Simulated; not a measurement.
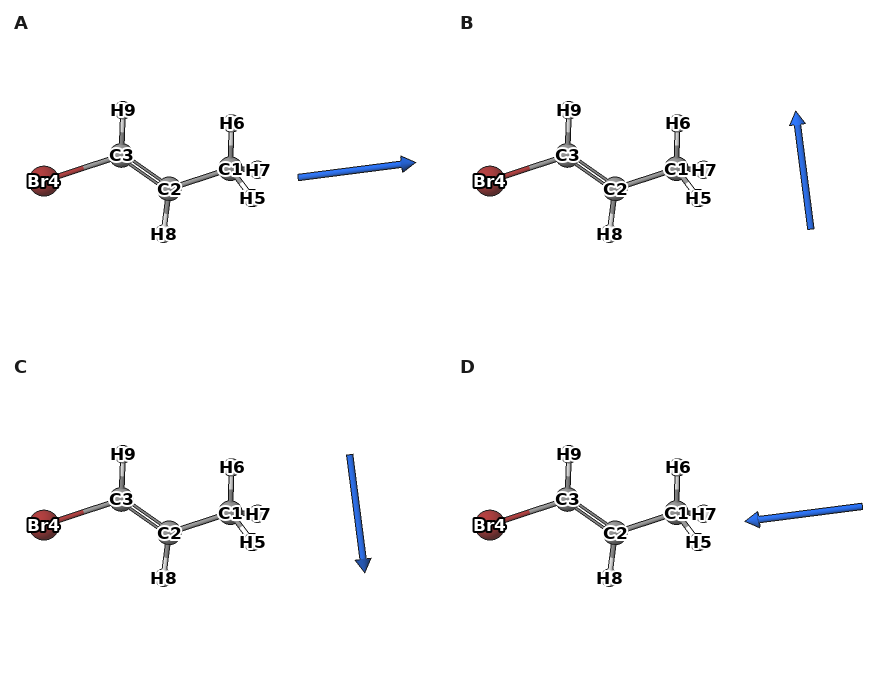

The same molecule four times, each with an arrow. The geometry was computed by an optimisation with PBE-D4/def2-SVP. No frequency run is at hand to confirm it as a minimum. Properties computed with RKS PBE-D4/def2-SVP.

> Which arrow points along the dipole moment, from the negative to the positive end?

A. The dipole moment is 1.76 D; it points from the side of Br4 to the side of H5, H7 (the outermost atoms at the two ends).

Time and hardware: the run behind this (9 atoms in its input) took 14 s (wall time) on 4 threads of Arm Neoverse V1. The host was shared, and the program was a development build.
